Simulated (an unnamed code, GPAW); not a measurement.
# CN in line between two Si chains: current against bias, fitted and tested on a withheld row

System: CN in line between two Si chains, 10 Si, 1 C and 1 N in the cell. Cell as run: a = 9.000, b = 9.000, c = 24.319 Å, angles 90.0, 90.0, 90.0°, 12 atoms.

Method: GPAW LCAO, PAW setups; Landauer transmission from Green's functions with principal layers (ASE), zero bias; GPAW LCAO, PAW setups; Landauer transmission from Green's functions with principal layers (ASE), zero bias (GPAW 26.7.0). Settings shared by all rows: DZP basis, PBE, grid spacing 0.18 Å, smearing width 0.1 eV, energies (-2, 2, 0.05) eV, broadening 0.0001 eV, 1×1×3 SCF mesh, 17 k-points along the leads, period 6.6 Å, temperature 300 K. The geometry was built from estimated bond lengths and not relaxed, so the numbers describe this model structure. The run had no spin polarisation, so a magnetic state, which chains and small molecules with open shells often have, wasn't tested. The currents use the zero-bias T(E) throughout, which holds only while the bias is small against the distance to the nearest feature.

Current through one cell, from the zero-bias transmission. not self-consistent under bias; the bias window is split evenly.

The table, with one value held back:

```tsv
bias (V)	current (μA)
0.1	15.6
0.2	31.2
0.5	?
1	155.4
1.5	232.0
2	306.5
```

**Question.** Choose a law, fit it, and give the withheld current (bias = 0.5 V).

**Law.** With a transmission fixed at zero bias and a window split evenly, the current is odd in the bias: the first term is the conductance and the next ones follow the change of the transmission across the window. In symbols, I = c1 V + c3 V³ + c5 V⁵, with current in μA.

**Fit.** Least squares on 5 rows gives c1 = 155.87, c3 = -0.38633 and c5 = -0.067136.

```tsv
bias (V)	computed	fit	computed − fit
0.1	15.6	15.59	0.01
0.2	31.2	31.17	0.03
1	155.4	155.42	-0.02
1.5	232.0	231.99	0.01
2	306.5	306.50	0.00
```

In this fit the linear term is a conductance of 2.01 G₀ (G₀ = 77.48 μS).

**Prediction.** At bias = 0.5 V the law predicts 77.88 μA. The computed value is 78.0 μA, 0.12 above the prediction (0.1 % of it). The row lies between fitted rows, so this is an interpolation. The miss is 7 times the rms residual of the fit, 0.02.

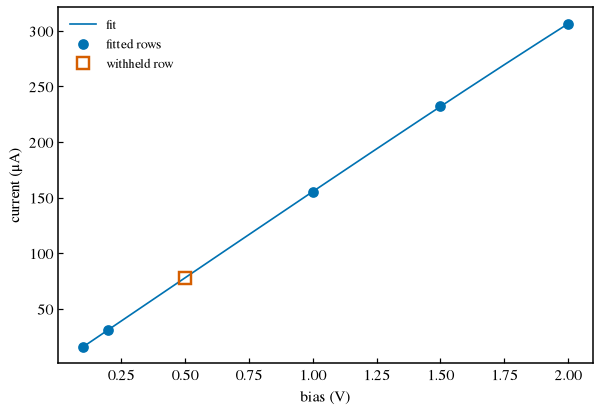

The rows, the fitted law and the withheld row.

Cost of the run (GPAW, transmission, PBE, LCAO, Si10CN, 12 atoms, k-mesh 1×1×3, basis dzp, transverse mesh 1×1): 42 s of wall time on 2 threads of AMD EPYC 9R45 (Zen 5), shared host.

[Logs are printed without paths, hosts, clocks, repeated set-up lines and the standing remarks that a program may print on its own settings, such as how far it seeks lower states.]

[Hosts, paths, dates, database ids (printed as entryN), source tags and the programs' standing remarks are cut or masked in the printed files.]
